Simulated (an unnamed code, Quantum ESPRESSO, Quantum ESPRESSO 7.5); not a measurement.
**Complex bands of SiC, zinc blende type, lattice constant set to 4.142 Å**

How good a tunnel barrier is SiC, zinc blende type, lattice constant set to 4.142 Å?

Method: plane-wave DFT, LDA, GBRV ultrasoft pseudopotentials (cross-check by the unnamed code with PAW datasets), in Quantum ESPRESSO 7.5.

**1. The starting structure**

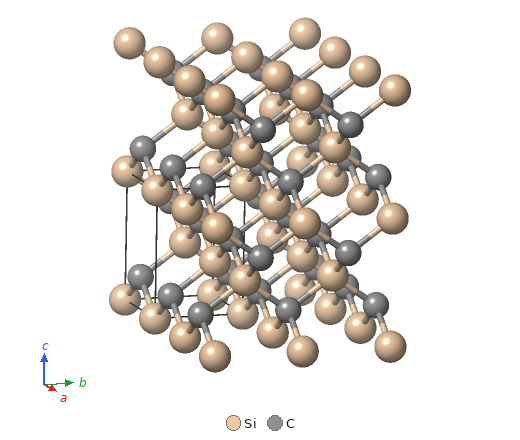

The starting structure, seen from the side, with the c axis up (silicon light orange, carbon grey). 3×2×2 cells are drawn. Some periodic images of atoms are drawn too.

**2. Ground state**

pwcond needs a cell whose third axis lies along the current and stands perpendicular to the other two.

scf.in reads:

```
&control
  prefix = 'scf'
  outdir = './out'
  pseudo_dir = './pseudo'
  calculation = 'scf'
  tprnfor = .true.
/
&system
  ibrav = 0
  nat = 4
  ntyp = 2
  ecutwfc = 40
  ecutrho = 200
  occupations = 'fixed'
  nbnd = 12
/
&electrons
  conv_thr = 1e-09
  mixing_beta = 0.6
  electron_maxstep = 120
/
ATOMIC_SPECIES
  Si  28.0850  si_lda_v1.uspp.F.UPF
  C   12.0110  c_lda_v1.2.uspp.F.UPF
CELL_PARAMETERS angstrom
  2.92883628767468 0.00000000000000 0.00000000000000
  0.00000000000000 2.92883628767468 0.00000000000000
  0.00000000000000 0.00000000000000 4.14200000000000
ATOMIC_POSITIONS crystal
  Si  0.000000000000 0.000000000000 0.000000000000
  C   0.500000000000 0.000000000000 0.250000000000
  Si  0.500000000000 0.500000000000 0.500000000000
  C   0.000000000000 0.500000000000 0.750000000000
K_POINTS automatic
  8 8 6 0 0 0
```

On the command line:

```sh
> OMP_NUM_THREADS=1 mpirun -n 2 pw.x -nk 2 -in scf.in > scf.out
```

The program printed:

```text
Program PWSCF v.7.5 starts
[citation notice left out]

     Parallel version (MPI & OpenMP), running on       2 processor cores
     Number of MPI processes:                 2
     Threads/MPI process:                     1

     MPI processes distributed on     1 nodes
[...]
Current dimensions of program PWSCF are:
     Max number of different atomic species (ntypx) = 10
     Max number of k-points (npk) =  40000
     Max angular momentum in pseudopotentials (lmaxx) =  4
     Found identity + ( -0.5000 -0.5000 -0.5000) symmetry
     This is a supercell, fractional translations are disabled
     Message from routine setup:
     using ibrav=0 with symmetry is DISCOURAGED, use correct ibrav instead

     K-points division:     npool     =       2
     Subspace diagonalization in iterative solution of the eigenvalue problem:
     a serial algorithm will be used

     G-vector sticks info
     --------------------
     sticks:   dense  smooth     PW     G-vecs:    dense   smooth      PW
     Sum         489     385    129                11507     8199    1489

     Using Slab Decomposition

     bravais-lattice index     =            0
     lattice parameter (alat)  =       5.5347  a.u.
     unit-cell volume          =     239.7711 (a.u.)^3
     number of atoms/cell      =            4
     number of atomic types    =            2
     number of electrons       =        16.00
     number of Kohn-Sham states=           12
     kinetic-energy cutoff     =      40.0000  Ry
     charge density cutoff     =     200.0000  Ry
     scf convergence threshold =      1.0E-09
     mixing beta               =       0.6000
     number of iterations used =            8  plain     mixing
     Exchange-correlation= SLA  PZ   NOGX NOGC
                           (   1   1   0   0   0   0   0)

     celldm(1)=   5.534698  celldm(2)=   0.000000  celldm(3)=   0.000000
     celldm(4)=   0.000000  celldm(5)=   0.000000  celldm(6)=   0.000000

     crystal axes: (cart. coord. in units of alat)
               a(1) = (   1.000000   0.000000   0.000000 )
               a(2) = (   0.000000   1.000000   0.000000 )
               a(3) = (   0.000000   0.000000   1.414214 )

     reciprocal axes: (cart. coord. in units 2 pi/alat)
               b(1) = (  1.000000  0.000000  0.000000 )
               b(2) = (  0.000000  1.000000  0.000000 )
               b(3) = (  0.000000  0.000000  0.707107 )

     PseudoPot. # 1 for Si read from file:
     ./pseudo/si_lda_v1.uspp.F.UPF
     Pseudo is Ultrasoft + core correction, Zval =  4.0
     Generated by new atomic code, or converted to UPF format
     Using radial grid of  899 points,  6 beta functions with:
                l(1) =   0
                l(2) =   0
                l(3) =   1
                l(4) =   1
                l(5) =   2
                l(6) =   2
     Q(r) pseudized with  8 coefficients,  rinner =    0.900   0.900   0.900
                                                       0.900   0.900

     PseudoPot. # 2 for C  read from file:
     ./pseudo/c_lda_v1.2.uspp.F.UPF
     Pseudo is Ultrasoft + core correction, Zval =  4.0
     Generated by new atomic code, or converted to UPF format
     Using radial grid of  721 points,  4 beta functions with:
                l(1) =   0
                l(2) =   0
                l(3) =   1
                l(4) =   1
     Q(r) pseudized with  8 coefficients,  rinner =    1.100   1.100   1.100

     atomic species   valence    mass     pseudopotential
     Si                4.00    28.08500     Si( 1.00)
     C                 4.00    12.01100     C ( 1.00)

      8 Sym. Ops. (no inversion) found

   Cartesian axes

     site n.     atom                  positions (alat units)
         1        Si     tau(   1) = (   0.0000000   0.0000000   0.0000000  )
         2        C      tau(   2) = (   0.5000000   0.0000000   0.3535534  )
         3        Si     tau(   3) = (   0.5000000   0.5000000   0.7071068  )
         4        C      tau(   4) = (   0.0000000   0.5000000   1.0606602  )

     number of k points=    60
                       cart. coord. in units 2pi/alat
        k(    1) = (   0.0000000   0.0000000   0.0000000), wk =   0.0052083
        k(    2) = (   0.0000000   0.0000000   0.1178511), wk =   0.0104167
        k(    3) = (   0.0000000   0.0000000   0.2357023), wk =   0.0104167
        k(    4) = (   0.0000000   0.0000000  -0.3535534), wk =   0.0052083
        k(    5) = (   0.0000000   0.1250000   0.0000000), wk =   0.0208333
        k(    6) = (   0.0000000   0.1250000   0.1178511), wk =   0.0416667
        k(    7) = (   0.0000000   0.1250000   0.2357023), wk =   0.0416667
        k(    8) = (   0.0000000   0.1250000  -0.3535534), wk =   0.0208333
        k(    9) = (   0.0000000   0.2500000   0.0000000), wk =   0.0208333
        k(   10) = (   0.0000000   0.2500000   0.1178511), wk =   0.0416667
[...]
k(   60) = (  -0.5000000  -0.5000000  -0.3535534), wk =   0.0052083

     Dense  grid:    11507 G-vectors     FFT dimensions: (  25,  25,  36)

     Smooth grid:     8199 G-vectors     FFT dimensions: (  24,  24,  32)

     Estimated max dynamical RAM per process >      32.33 MB

     Estimated total dynamical RAM >      61.84 MB

     Initial potential from superposition of free atoms

     starting charge      15.9987, renormalised to      16.0000
     Starting wfcs are   16 randomized atomic wfcs

     total cpu time spent up to now is        1.0 secs

     per-process dynamical memory:    20.3 Mb

     Self-consistent Calculation

     iteration #  1     ecut=    40.00 Ry     beta= 0.60
     Davidson diagonalization with overlap
     ethr =  1.00E-02,  avg # of iterations =  3.9

     total cpu time spent up to now is        1.4 secs

     total energy              =     -42.04832136 Ry
     estimated scf accuracy    <       1.06346320 Ry

     iteration #  2     ecut=    40.00 Ry     beta= 0.60
[...]
total energy              =     -42.34690549 Ry
     estimated scf accuracy    <       0.10604596 Ry

     iteration #  3     ecut=    40.00 Ry     beta= 0.60
[...]
total energy              =     -42.35838246 Ry
     estimated scf accuracy    <       0.00466474 Ry

     iteration #  4     ecut=    40.00 Ry     beta= 0.60
[...]
total energy              =     -42.35943702 Ry
     estimated scf accuracy    <       0.00153989 Ry

     iteration #  5     ecut=    40.00 Ry     beta= 0.60
[...]
total energy              =     -42.35985964 Ry
     estimated scf accuracy    <       0.00007999 Ry

     iteration #  6     ecut=    40.00 Ry     beta= 0.60
[...]
total energy              =     -42.35988570 Ry
     estimated scf accuracy    <       0.00000009 Ry

     iteration #  7     ecut=    40.00 Ry     beta= 0.60
[...]
total energy              =     -42.35988675 Ry
     estimated scf accuracy    <       0.00000020 Ry

     iteration #  8     ecut=    40.00 Ry     beta= 0.60
[...]
total energy              =     -42.35988676 Ry
     estimated scf accuracy    <       0.00000002 Ry

     iteration #  9     ecut=    40.00 Ry     beta= 0.60
[...]
total energy              =     -42.35988676 Ry
     estimated scf accuracy    <          1.4E-09 Ry

     iteration # 10     ecut=    40.00 Ry     beta= 0.60
[...]
End of self-consistent calculation

          k = 0.0000 0.0000 0.0000 (  1055 PWs)   bands (ev):

    -5.3299   0.5310   2.8892   7.7403   7.7403  11.2297  11.2298  11.2298
    12.4073  15.9967  19.3348  19.5537

          k = 0.0000 0.0000 0.1179 (  1036 PWs)   bands (ev):

    -5.1258  -0.5945   4.1565   7.9025   7.9025  10.7343  10.8600  10.8600
    12.7858  16.2239  18.8962  19.8814

          k = 0.0000 0.0000 0.2357 (  1028 PWs)   bands (ev):

    -4.5182  -2.1799   6.1092   8.3760   8.3760   9.5273  10.0211  10.0211
    13.9256  16.9161  17.5388  19.7660

          k = 0.0000 0.0000-0.3536 (  1008 PWs)   bands (ev):

    -3.5236  -3.5236   7.9471   7.9471   9.1170   9.1170   9.1170   9.1170
    15.6937  15.6937  18.1322  18.1322

          k = 0.0000 0.1250 0.0000 (  1033 PWs)   bands (ev):

    -5.1004   0.6058   3.0887   6.5026   7.9121  10.3202  10.7882  11.2179
    13.2570  17.0870  19.2543  19.6933

          k = 0.0000 0.1250 0.1179 (  1033 PWs)   bands (ev):

    -4.8975  -0.4409   4.1531   6.8318   8.0699   9.4031  10.8825  11.0360
    13.5947  17.2957  19.0191  19.8875

[...]
highest occupied, lowest unoccupied level (ev):    11.2298   12.4073

!    total energy              =     -42.35988676 Ry
     estimated scf accuracy    <          1.3E-10 Ry

     The total energy is the sum of the following terms:
     one-electron contribution =      13.97306066 Ry
     hartree contribution      =       4.41705469 Ry
     xc contribution           =     -16.70448570 Ry
     ewald contribution        =     -44.04551641 Ry

     convergence has been achieved in  10 iterations

     Forces acting on atoms (cartesian axes, Ry/au):

     atom    1 type  1   force =     0.00000000    0.00000000    0.00000000
     atom    2 type  2   force =     0.00000000    0.00000000    0.00000020
     atom    3 type  1   force =     0.00000000    0.00000000    0.00000000
     atom    4 type  2   force =     0.00000000    0.00000000   -0.00000020

     Total force =     0.000000     Total SCF correction =     0.000000
     SCF correction compared to forces is large: reduce conv_thr to get better values

[...]
=------------------------------------------------------------------------------=
   JOB DONE.
=------------------------------------------------------------------------------=
```

Run time: 5.5 s. Hardware: 2 MPI ranks of AMD EPYC 7R13 (Zen 3), shared host; peak memory 0.16 GiB; 10 s of CPU time.

Read from the output:

```
free energy                          : -576.3356 eV
valence top, on the run's zero       : 11.23 eV
conduction bottom, on the run's zero : 12.41 eV
gap by band count                    : 1.177 eV
```

The program's own clock; routines nest. Time by routine:

```csv
routine,wall time (s),calls
PWSCF,4.67,1
electrons,3.62,1
c_bands,2.91,10
cegterg,2.46,300
h_psi,2.11,1279
vloc_psi,1.81,1279
fftw,1.8,25220
init_run,0.87,1
sum_band,0.56,10
hinit0,0.31,1
wfcinit,0.28,1
potinit,0.25,1
calbec,0.21,1699
ffts,0.21,21
```

The run needed 10 iterations to bring the estimated error under 1e-09 Ry.

(Part 1 of 3 ends here.)

[Logs are printed without paths, hosts, clocks, repeated set-up lines and the standing remarks that a program may print on its own settings, such as how far it seeks lower states.]

[Hosts, paths, dates, database ids (printed as entryN), source tags and the programs' standing remarks are cut or masked in the printed files.]

[Maps of the electrostatic potential energy from the unnamed code leave out the sawtooth potential of an applied field or a dipole correction, so their vacuum need not be flat; planar profiles and work functions include it.]
